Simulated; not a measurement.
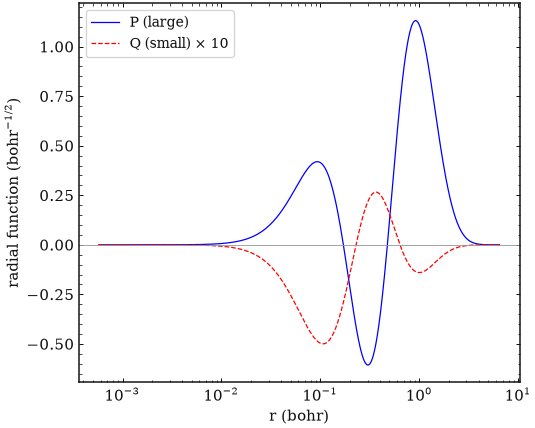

Fr⁴⁺ (Z = 87, 83 electrons); electrons: [Xe] 4f14 5d10 6s2 6p3 (open shells shared over both j by 2j + 1). Theory: Dirac Kohn-Sham, PBEsol, spin-unpolarised, spherical densities, point nucleus (computed with the in-house radial solver).

The plot shows the large and small radial components of one occupied spinor.

**Which spinor (n, l, j) is it?**

It is 5d5/2. The spinor has κ = −3: the large component has l = 2 and 2 radial nodes (r = 0.171 and 0.476 bohr), the small one has l = 3. The small component carries 0.050 % of the norm; ⟨r⟩ = 1.04 bohr and the eigenvalue is −95.4 eV. The nodes of P give n − l − 1 and its extent picks the shell; Q has as many nodes as P for κ < 0 and one more for κ > 0.

The run behind this took 0.17 s on one thread (processor not recorded).
